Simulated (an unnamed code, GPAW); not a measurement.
## Geometry or basis: what sets the conductance of a Na chain with two Fe atoms in line

Aim: the conductance of a Na chain with two Fe atoms in line after relaxation, and whether geometry, basis or functional moves it most.

Method: unnamed-code plane waves; relaxation of the junction with the lead ends held; PAW set soft_1, in the first sound run; inputs show where later runs differ, in GPAW 26.7.0 and the unnamed code.

### Step 1. Starting point

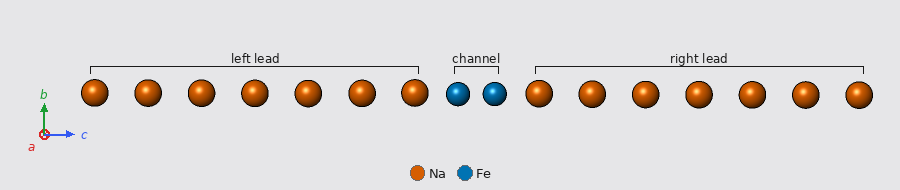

The cell as given, from the side, with the c axis across the page (sodium orange, iron blue).

The cell holds 16 atoms: 14 Na and 2 Fe. Cell: a = 9.000 Å, b = 9.000 Å, c = 50.558 Å, α = 90.0°, β = 90.0°, γ = 90.0°. Regions: left lead, 7 atoms (7 Na); channel, 2 atoms (2 Fe); right lead, 7 atoms (7 Na). Vacuum lies along a and b. The structure is stacked along c, and the current runs across the ab planes.

### Step 2. Relaxation

Transmission follows bond lengths closely, so the atoms between the held lead ends are relaxed first, from a slightly shaken start that lets symmetry break.

input.yaml reads:

```yaml
crystal:
  lattice:
    - [9.0, 0.0, 0.0]
    - [0.0, 9.0, 0.0]
    - [0.0, 0.0, 50.558]
  atoms:
    - { symbol: Na, position: [0.5, 0.5, 0.0326357846] }
    - { symbol: Na, position: [0.5, 0.5, 0.0979073539] }
    - { symbol: Na, position: [0.5, 0.5, 0.1631789232] }
    - { symbol: Na, position: [0.5, 0.5, 0.2284504925] }
    - { symbol: Na, position: [0.5, 0.5, 0.2937220618] }
    - { symbol: Na, position: [0.4980175877, 0.5021026116, 0.3596103608] }
    - { symbol: Na, position: [0.5034364058, 0.506059487, 0.4240366375] }
    - { symbol: Fe, position: [0.501813924, 0.4987792611, 0.4768039587], spin: 3.0 }
    - { symbol: Fe, position: [0.4976538029, 0.5004538745, 0.5218075232], spin: 3.0 }
    - { symbol: Na, position: [0.4993617633, 0.5037341669, 0.5760732931] }
    - { symbol: Na, position: [0.5019078122, 0.5011504081, 0.6409023641] }
    - { symbol: Na, position: [0.5, 0.5, 0.7062779382] }
    - { symbol: Na, position: [0.5, 0.5, 0.7715495075] }
    - { symbol: Na, position: [0.5, 0.5, 0.8368210768] }
    - { symbol: Na, position: [0.5, 0.5, 0.9020926461] }
    - { symbol: Na, position: [0.5, 0.5, 0.9673642154] }
magnetization:
  spin_polarized: true
kpoints:
  mp_grid: { grid: [1, 1, 2] }
hamiltonian:
  xc: pbe
  pseudopotentials: { kind: paw, paw: { folder: soft_1 } }
scf:
  occupations: { method: fermi_dirac, width: 0.1 }
relax:
  f_tol: 0.03
  max_steps: 80
  constraints: [{ sites: [0, 1, 2, 3, 4, 11, 12, 13, 14, 15] }]
```

Launch:

```bash
> dft run input.yaml --threads 4 --pin off --max-ram 8192MiB --backend cpu --events-out ev --progress --plain --runs-dir out
```

Numbers of over 12 decimals in the logs are rounded to 6 here.

The program printed:

```text
Engine: dft, aarch64-unknown-linux-gnu
Pseudopotentials: kind: paw
Pseudopotential: Na, paw, valence charge 9, recommended cutoff 420 eV (normal), soft_1/Na.paw
Pseudopotential: Fe, paw, valence charge 16, recommended cutoff 420 eV (normal), soft_1/Fe.paw
Functional definition: PBE
  parameter kappa = 0.804
  parameter beta = 0.066725
  exchange = pbe_x(kappa = kappa, mu = beta*pi^2/3)
  correlation = pbe_c(beta = beta)
Crystal: 16 atoms, lattice volume = 4095.198 Å³
Basis set: ecut = 420 eV, 79949 PW (Γ), exchange–correlation on 128×128×720 points (8 copies of the dense FFT grid, shifted against one another)
Bands: 99, of which v1, the nominal top of the filled ones, is band 79 counted from 1 (78 counted from 0)
Symmetry: 1 space group operations
Space group: P1 (ITA 1), of the structure as read, at distance tolerance 1.6e-4 Å
Magnetic group: BNS 1.1 (UNI 1), of the structure as read, at distance tolerance 1.6e-4 Å
k-points: 2
Non-local potential: Na, projectors of the file, l = 0: 3, l = 1: 2, l = 2: 1
Non-local potential: Fe, projectors of the file, l = 0: 3, l = 1: 2, l = 2: 3, l = 3: 1
PAW form: soft (Blöchl's): semilocal exchange-correlation on the pseudo side does not see the compensation charge
PAW one-centre angular grid: Na, 110 points (default); XC on 64 Gauss nodes
PAW one-centre angular grid: Fe, 590 points (default); XC on 64 Gauss nodes
Initial density: superposition of atomic densities (neutral atoms: chi_scale 0, normalization atom)
Starting moments: Σ|m| = 6 μB on 2 of 16 sites
Initial wavefunctions: pseudopotential atomic-orbital guess
Functional: x = pbe(κ = 0.804, μ = 0.219515), c = pbe(β = 0.066725)
SCF iter   1: F=—  HF=-29753.871887 eV  |F-HF|=—  |Δ(HF+E_count)|=         —  Δρ=8.36e-3 (↑8.36e-3 ↓8.17e-3)  dr2=3.80e1  dr2_m=7.20e-2  M=5.683 μB ∫|m|=5.940 μB  β_m=0.30  ethr=3.10e-3  ⟨swp⟩=12.5  Hψ=1815  notcnv=0  defer=1
Mixer restart at iter 1: flushing history
preconditioner: auto → LDOS  [metal: Δε(μ)=0.094 eV  Ē_g=2.905 eV  σ=0.100 eV  W_gap=0.22  n_scr=284 (ndim 8)  ℏωp=3.2 eV  f_vac=0.651  D(μ)=15.59/eV (n_scr^D=40)]
spin=Collinear: LDOS preconditioning applied to the charge; magnetization (m = ρ↑ − ρ↓) channel mixes plain (no charge-response kernel on spin).
SCF iter   2: F=—  HF=-29754.529615 eV  |F-HF|=—  |Δ(HF+E_count)|=   6.58e-1  Δρ=5.64e-3 (↑5.64e-3 ↓3.61e-3)  dr2=1.53e1  dr2_m=1.54e-1  M=6.019 μB ∫|m|=6.274 μB  β_m=0.52  ethr=3.10e-3  ⟨swp⟩=5.2  Hψ=679  notcnv=0
SCF iter   3: F=—  HF=-29755.956399 eV  |F-HF|=—  |Δ(HF+E_count)|=    1.43e0  Δρ=2.10e-3 (↑2.10e-3 ↓1.91e-3)  dr2=1.51e-1  dr2_m=1.30e-1  M=6.710 μB ∫|m|=7.064 μB  β_m=0.61  ethr=3.10e-3  ⟨swp⟩=7.5  Hψ=802  notcnv=0  defer=8
SCF iter   4: F=—  HF=-29756.203373 eV  |F-HF|=—  |Δ(HF+E_count)|=         —  Δρ=2.25e-3 (↑6.55e-4 ↓2.25e-3)  dr2=3.97e-1  dr2_m=3.74e-2  M=6.821 μB ∫|m|=7.316 μB  β_m=0.61  ethr=9.53e-5  ⟨swp⟩=5.2  Hψ=1024  notcnv=0  defer=1
SCF iter   5: F=—  HF=-29756.181020 eV  |F-HF|=—  |Δ(HF+E_count)|=   2.24e-2  Δρ=5.06e-4 (↑1.98e-4 ↓5.06e-4)  dr2=1.94e-2  dr2_m=1.77e-3  M=6.705 μB ∫|m|=7.293 μB  β_m=0.73  ethr=9.53e-5  ⟨swp⟩=2.5  Hψ=759  notcnv=0
SCF iter   6: F=—  HF=-29756.188724 eV  |F-HF|=—  |Δ(HF+E_count)|=   7.70e-3  Δρ=1.41e-4 (↑9.71e-5 ↓1.41e-4)  dr2=4.08e-3  dr2_m=2.68e-4  M=6.690 μB ∫|m|=7.393 μB  β_m=0.82  ethr=1.23e-5  ⟨swp⟩=2.2  Hψ=632  notcnv=0
SCF iter   7: F=—  HF=-29756.191892 eV  |F-HF|=—  |Δ(HF+E_count)|=   3.17e-3  Δρ=1.34e-4 (↑5.67e-5 ↓1.34e-4)  dr2=5.84e-4  dr2_m=1.81e-4  M=6.663 μB ∫|m|=7.481 μB  β_m=0.91  ethr=2.59e-6  ⟨swp⟩=2.2  Hψ=483  notcnv=0
SCF iter   8: F=—  HF=-29756.193134 eV  |F-HF|=—  |Δ(HF+E_count)|=   1.24e-3  Δρ=1.81e-4 (↑3.57e-5 ↓1.81e-4)  dr2=5.06e-4  dr2_m=3.17e-4  M=6.652 μB ∫|m|=7.542 μB  β_m=0.91  ethr=3.70e-7  ⟨swp⟩=2.8  Hψ=758  notcnv=0
SCF iter   9: F=—  HF=-29756.195413 eV  |F-HF|=—  |Δ(HF+E_count)|=   2.28e-3  Δρ=2.44e-4 (↑2.11e-5 ↓2.44e-4)  dr2=5.67e-4  dr2_m=5.93e-4  M=6.633 μB ∫|m|=7.621 μB  β_m=0.72  ethr=3.21e-7  ⟨swp⟩=3.0  Hψ=758  notcnv=0
SCF iter  10: F=-29756.200270 eV  HF=-29756.199677 eV  |F-HF|=5.93e-4  |Δ(HF+E_count)|=   4.26e-3  Δρ=2.76e-4 (↑5.12e-5 ↓2.76e-4)  dr2=1.26e-3  dr2_m=7.35e-4  M=6.610 μB ∫|m|=7.714 μB  β_m=0.46  ethr=3.21e-7  ⟨swp⟩=3.0  Hψ=789  notcnv=0
SCF iter  11: F=-29756.202380 eV  HF=-29756.203406 eV  |F-HF|=1.03e-3  |Δ(HF+E_count)|=   3.73e-3  Δρ=1.92e-4 (↑3.06e-5 ↓1.92e-4)  dr2=2.33e-3  dr2_m=3.73e-4  M=6.581 μB ∫|m|=7.816 μB  β_m=0.95  ethr=3.21e-7  ⟨swp⟩=3.0  Hψ=769  notcnv=0
SCF iter  12: F=-29756.200779 eV  HF=-29756.199834 eV  |F-HF|=9.45e-4  |Δ(HF+E_count)|=   3.57e-3  Δρ=2.65e-4 (↑3.80e-5 ↓2.65e-4)  dr2=7.74e-4  dr2_m=6.46e-4  M=6.617 μB ∫|m|=7.721 μB  β_m=0.27  ethr=3.21e-7  ⟨swp⟩=3.0  Hψ=801  notcnv=0  recentre
SCF iter  13: F=-29756.204323 eV  HF=-29756.204502 eV  |F-HF|=1.78e-4  |Δ(HF+E_count)|=   4.67e-3  Δρ=1.46e-4 (↑2.16e-5 ↓1.46e-4)  dr2=9.03e-4  dr2_m=1.95e-4  M=6.562 μB ∫|m|=7.939 μB  β_m=0.59  ethr=3.21e-7  ⟨swp⟩=3.5  Hψ=926  notcnv=0
SCF iter  14: F=-29756.204735 eV  HF=-29756.204522 eV  |F-HF|=2.13e-4  |Δ(HF+E_count)|=   2.06e-5  Δρ=8.84e-5 (↑1.71e-5 ↓8.84e-5)  dr2=6.63e-5  dr2_m=7.90e-5  M=6.582 μB ∫|m|=7.890 μB  β_m=0.64  ethr=3.21e-7  ⟨swp⟩=2.8  Hψ=741  notcnv=0
SCF iter  15: F=-29756.204746 eV  HF=-29756.203607 eV  |F-HF|=1.14e-3  |Δ(HF+E_count)|=   9.15e-4  Δρ=2.84e-4 (↑1.29e-5 ↓2.84e-4)  dr2=6.28e-4  dr2_m=7.68e-4  M=6.541 μB ∫|m|=8.092 μB  β_m=0.82  ethr=4.20e-8  ⟨swp⟩=4.8  Hψ=1233  notcnv=0  recentre
SCF iter  16: F=-29756.205078 eV  HF=-29756.204405 eV  |F-HF|=6.73e-4  |Δ(HF+E_count)|=   7.98e-4  Δρ=2.15e-4 (↑1.21e-5 ↓2.15e-4)  dr2=3.51e-4  dr2_m=4.37e-4  M=6.543 μB ∫|m|=8.093 μB  β_m=0.91  ethr=4.20e-8  ⟨swp⟩=2.0  Hψ=717  notcnv=0
SCF iter  17: F=-29756.205551 eV  HF=-29756.205245 eV  |F-HF|=3.06e-4  |Δ(HF+E_count)|=   8.40e-4  Δρ=1.41e-4 (↑1.10e-5 ↓1.41e-4)  dr2=1.49e-4  dr2_m=1.89e-4  M=6.535 μB ∫|m|=8.176 μB  β_m=0.95  ethr=4.20e-8  ⟨swp⟩=3.5  Hψ=775  notcnv=0
SCF iter  18: F=-29756.205956 eV  HF=-29756.205941 eV  |F-HF|=1.53e-5  |Δ(HF+E_count)|=   6.95e-4  Δρ=1.03e-5 (↑1.03e-5 ↓9.45e-6)  dr2=4.42e-6  dr2_m=2.34e-6  M=6.529 μB ∫|m|=8.262 μB  β_m=0.96  ethr=4.20e-8  ⟨swp⟩=3.5  Hψ=795  notcnv=0
SCF iter  19: F=-29756.206075 eV  HF=-29756.206079 eV  |F-HF|=4.51e-6  |Δ(HF+E_count)|=   1.39e-4  Δρ=1.56e-5 (↑6.58e-6 ↓1.56e-5)  dr2=1.50e-5  dr2_m=2.65e-6  M=6.518 μB ∫|m|=8.351 μB  β_m=0.98  ethr=2.80e-9  ⟨swp⟩=2.2  Hψ=1300  notcnv=0
[...]
relax step  34: F+E_penalty+E_count = -29756.75877456 eV  Δ(F+E_penalty+E_count) = -1.753e-2 eV  max|allowed force component| = 8.155e-2 eV/Å  Δτ_max = 0.1942 Å  (10 SCF iters, dr2 threshold 4.88e-6 eV, accepted)
relax step  35: F+E_penalty+E_count = -29756.76574071 eV  Δ(F+E_penalty+E_count) = -6.966e-3 eV  max|allowed force component| = 3.887e-2 eV/Å  Δτ_max = 0.1911 Å  (9 SCF iters, dr2 threshold 5.58e-6 eV, accepted)
SCF iter   1: F=—  HF=-29756.735475 eV  |F-HF|=—  |Δ(HF+E_count)|=         —  Δρ=1.72e-3 (↑6.39e-4 ↓1.72e-3)  dr2=1.61e-1  dr2_m=3.32e-2  M=6.091 μB ∫|m|=8.394 μB  β_m=0.30  ethr=6.70e-4  ⟨swp⟩=6.5  Hψ=1189  notcnv=0
preconditioner: auto → LDOS  [metal: Δε(μ)=0.107 eV  Ē_g=2.703 eV  σ=0.100 eV  W_gap=0.26  n_scr=284 (ndim 8)  ℏωp=3.2 eV  f_vac=0.674  D(μ)=9.68/eV (n_scr^D=10)]
spin=Collinear: LDOS preconditioning applied to the charge; magnetization (m = ρ↑ − ρ↓) channel mixes plain (no charge-response kernel on spin).
SCF iter   2: F=—  HF=-29756.746084 eV  |F-HF|=—  |Δ(HF+E_count)|=   1.06e-2  Δρ=1.13e-3 (↑3.82e-4 ↓1.13e-3)  dr2=5.00e-2  dr2_m=1.61e-2  M=6.086 μB ∫|m|=8.383 μB  β_m=0.47  ethr=1.02e-4  ⟨swp⟩=2.0  Hψ=562  notcnv=0
SCF iter   3: F=—  HF=-29756.768304 eV  |F-HF|=—  |Δ(HF+E_count)|=   2.22e-2  Δρ=3.48e-4 (↑1.81e-4 ↓3.48e-4)  dr2=5.21e-3  dr2_m=2.03e-3  M=6.088 μB ∫|m|=8.374 μB  β_m=0.56  ethr=3.17e-5  ⟨swp⟩=2.0  Hψ=758  notcnv=0
SCF iter   4: F=—  HF=-29756.773040 eV  |F-HF|=—  |Δ(HF+E_count)|=   4.74e-3  Δρ=8.52e-5 (↑7.01e-5 ↓8.52e-5)  dr2=6.42e-4  dr2_m=9.88e-5  M=6.088 μB ∫|m|=8.362 μB  β_m=0.57  ethr=3.30e-6  ⟨swp⟩=2.2  Hψ=750  notcnv=0
SCF iter   5: F=—  HF=-29756.773484 eV  |F-HF|=—  |Δ(HF+E_count)|=   4.44e-4  Δρ=4.07e-5 (↑3.12e-5 ↓4.07e-5)  dr2=1.18e-4  dr2_m=2.46e-5  M=6.085 μB ∫|m|=8.349 μB  β_m=0.61  ethr=4.06e-7  ⟨swp⟩=2.2  Hψ=733  notcnv=0
SCF iter   6: F=—  HF=-29756.773646 eV  |F-HF|=—  |Δ(HF+E_count)|=   1.62e-4  Δρ=2.18e-5 (↑1.56e-5 ↓2.18e-5)  dr2=2.02e-5  dr2_m=9.34e-6  M=6.086 μB ∫|m|=8.339 μB  β_m=0.80  ethr=7.45e-8  ⟨swp⟩=3.0  Hψ=712  notcnv=0
SCF iter   7: F=—  HF=-29756.773767 eV  |F-HF|=—  |Δ(HF+E_count)|=   1.21e-4  Δρ=9.09e-6 (↑7.46e-6 ↓9.09e-6)  dr2=4.76e-6  dr2_m=1.77e-6  M=6.085 μB ∫|m|=8.320 μB  β_m=0.82  ethr=1.28e-8  ⟨swp⟩=3.0  Hψ=809  notcnv=0
SCF iter   8: F=—  HF=-29756.773791 eV  |F-HF|=—  |Δ(HF+E_count)|=   2.35e-5  Δρ=6.43e-6 (↑5.13e-6 ↓6.43e-6)  dr2=2.52e-6  dr2_m=9.45e-7  M=6.086 μB ∫|m|=8.306 μB  β_m=0.91  ethr=3.01e-9  ⟨swp⟩=3.0  Hψ=811  notcnv=0
SCF iter   9: F=—  HF=-29756.773808 eV  |F-HF|=—  |Δ(HF+E_count)|=   1.79e-5  Δρ=5.68e-6 (↑4.43e-6 ↓5.68e-6)  dr2=1.61e-6  dr2_m=7.07e-7  M=6.086 μB ∫|m|=8.292 μB  β_m=0.96  ethr=1.60e-9  ⟨swp⟩=3.0  Hψ=770  notcnv=0
SCF iter  10: F=—  HF=-29756.773824 eV  |F-HF|=—  |Δ(HF+E_count)|=   1.54e-5  Δρ=5.24e-6 (↑4.16e-6 ↓5.24e-6)  dr2=1.44e-6  dr2_m=5.41e-7  M=6.087 μB ∫|m|=8.277 μB  β_m=0.98  ethr=1.02e-9  ⟨swp⟩=3.0  Hψ=776  notcnv=0
SCF iter  11: F=—  HF=-29756.773852 eV  |F-HF|=—  |Δ(HF+E_count)|=   2.76e-5  Δρ=4.61e-6 (↑3.47e-6 ↓4.61e-6)  dr2=1.47e-6  dr2_m=3.04e-7  M=6.088 μB ∫|m|=8.242 μB  β_m=0.96  ethr=9.10e-10  ⟨swp⟩=4.0  Hψ=829  notcnv=0
SCF iter  12: F=—  HF=-29756.773870 eV  |F-HF|=—  |Δ(HF+E_count)|=   1.90e-5  Δρ=2.79e-6 (↑2.03e-6 ↓2.79e-6)  dr2=6.46e-7  dr2_m=1.20e-7  M=6.089 μB ∫|m|=8.204 μB  β_m=0.92  ethr=9.10e-10  ⟨swp⟩=4.0  Hψ=838  notcnv=0
SCF iter  13: F=—  HF=-29756.773877 eV  |F-HF|=—  |Δ(HF+E_count)|=   6.83e-6  Δρ=2.06e-6 (↑1.15e-6 ↓2.06e-6)  dr2=2.98e-7  dr2_m=4.75e-8  M=6.089 μB ∫|m|=8.173 μB  β_m=0.96  ethr=4.09e-10  ⟨swp⟩=4.0  Hψ=866  notcnv=0
SCF iter  14: F=—  HF=-29756.773878 eV  |F-HF|=—  |Δ(HF+E_count)|=   1.00e-6  Δρ=1.09e-6 (↑7.21e-7 ↓1.09e-6)  dr2=7.01e-8  dr2_m=1.68e-8  M=6.089 μB ∫|m|=8.159 μB  β_m=0.98  ethr=1.89e-10  ⟨swp⟩=4.0  Hψ=823  notcnv=0
SCF iter  15: F=-29756.773878 eV  HF=-29756.773878 eV  |F-HF|=7.43e-8  |Δ(HF+E_count)|=   3.01e-8  Δρ=6.57e-7 (↑5.20e-7 ↓6.57e-7)  dr2=1.57e-8  dr2_m=1.08e-8  M=6.089 μB ∫|m|=8.151 μB  ethr=4.43e-11  ⟨swp⟩=3.0  Hψ=1571  notcnv=0
SCF 36 converged in 15 iterations: F = -29756.773878 eV  dr2 = 1.57e-8
relax step  36: F+E_penalty+E_count = -29756.77387837 eV  Δ(F+E_penalty+E_count) = -8.138e-3 eV  max|allowed force component| = 2.786e-2 eV/Å  Δτ_max = 0.2000 Å  (15 SCF iters, accepted)
SCF converged after 15 iterations
Magnetization: 6.0892 μB (82.0446 up, 75.9554 down)
Absolute magnetization: 8.1577 μB (∫|ρ↑−ρ↓|, with the PAW one-centre terms)
Spin contamination: 0.7719 ħ² per cell (⟨S²⟩ above its minimum at these occupations)
Per-site moments (μB) at R_I (Å): [(0.00240293, 1.361250), (-0.00156674, 1.361250), (0.00468693, 1.361250), (-0.00271496, 1.361250), (0.00695386, 1.361250), (-0.017926, 1.301309), (-0.038416, 1.149652), (2.674007, 0.860220), (2.759756, 0.860220), (-0.013511, 1.333735), (0.00334867, 1.513604), (-0.00888788, 1.361250), (0.00190802, 1.361250), (-0.00203095, 1.361250), (0.00180908, 1.361250), (-0.00122846, 1.361250)]
Free energy (F): -29756.773878 eV
Harris-Foulkes:  -29756.773878 eV  (|F-HF|=7.43e-8)
Internal energy: -29756.420313 eV  (E = F + TS)
E sigma→0 (E₀):  -29756.597095 eV
Entropy (-TS):   -0.353566 eV (-22.098 meV/atom)
Fermi energy:    -2.209799 eV
--- Per-component energies (eV) ---
  E_band       = -5009.048051
  E_kinetic    = 2232.260923
  E_local      = -48919.727786  (includes V_loc(G=0)·N_el)
  E_nonlocal   = 4491.511830
  E_hartree    = 20082.064922
  E_xc         = -709.797891
  E_vxc        = -910.569977  (∫ρ·V_xc dr)
  E_paw        = -6888.477541  (= ΣΔE_a)
  E_vpaw       = -2066.655139  (= ΣTr[D̂ρ^β])
  E_aug_tail   = -0.001785  (compensation charges beyond the density's cutoff)
  E_ewald      = -44.252984
  E_smearing   = -0.353566  (= −TS)
  E_closure    = -0.000000  (closes the sum)
  Σ components = -29756.773878   (vs F -29756.773878, Δ=0.00e0)
--- Forces (eV/Å), atoms counted from 1 ---
  atom   1  Na    -0.00000073    -0.00000039    -0.01006421
  atom   2  Na     0.00000138     0.00000069     0.01546320
  atom   3  Na     0.00007482     0.00004123    -0.02966167
  atom   4  Na    -0.00077811    -0.00041347     0.06225641
  atom   5  Na    -0.00179228    -0.00103995     0.13230868
  atom   6  Na     0.00280748     0.00191925     0.00299566
  atom   7  Na     0.01335546     0.00706349     0.02609682
  atom   8  Fe    -0.02445079    -0.01273687    -0.02786016
  atom   9  Fe     0.01257278     0.00605692     0.02303253
  atom  10  Na    -0.00166347    -0.00118544    -0.01578258
  atom  11  Na    -0.00008240    -0.00046368     0.01324384
  atom  12  Na    -0.00005135     0.00071878    -0.16501572
  atom  13  Na     0.00000871     0.00005022    -0.04665179
  atom  14  Na    -0.00000007    -0.00001121     0.02345600
  atom  15  Na    -0.00000003     0.00000042    -0.01333554
  atom  16  Na     0.00000014     0.00000009     0.00949825
  max |Σ_I F_I| component: 2.03e-5 eV/Å
--- Relaxed structure (36 steps of the walk, 36 accepted, 0 SCFs on fresh bases) ---
  F+E_penalty+E_count = -29756.77387837 eV   max|allowed force component| = 2.786e-2 eV/Å
  atoms:
    - { symbol: Na, position: [0.5, 0.5, 0.0326357846] }
    - { symbol: Na, position: [0.5, 0.5, 0.0979073539] }
    - { symbol: Na, position: [0.5, 0.5, 0.1631789232] }
    - { symbol: Na, position: [0.5, 0.5, 0.228450] }
    - { symbol: Na, position: [0.5, 0.5, 0.2937220618] }
    - { symbol: Na, position: [0.473403, 0.484944, 0.385250] }
    - { symbol: Na, position: [0.691165, 0.597537, 0.444668] }
    - { symbol: Fe, position: [0.416377, 0.455160, 0.446587] }
    - { symbol: Fe, position: [0.466208, 0.486000, 0.486493] }
    - { symbol: Na, position: [0.496115, 0.501152, 0.550166] }
    - { symbol: Na, position: [0.499945, 0.502584, 0.622740] }
    - { symbol: Na, position: [0.5, 0.5, 0.706278] }
    - { symbol: Na, position: [0.5, 0.5, 0.7715495075] }
    - { symbol: Na, position: [0.5, 0.5, 0.8368210768] }
    - { symbol: Na, position: [0.5, 0.5, 0.9020926461] }
    - { symbol: Na, position: [0.5, 0.5, 0.9673642154] }
```

Elapsed: 28 min, on 4 threads of Arm Neoverse V1, shared host; peak memory 6.5 GiB.

(Continued in part 2 of 4.)

[Logs are printed without paths, hosts, clocks, repeated set-up lines and the standing remarks that a program may print on its own settings, such as how far it seeks lower states.]

[Hosts, paths, dates, database ids (printed as entryN), source tags and the programs' standing remarks are cut or masked in the printed files.]
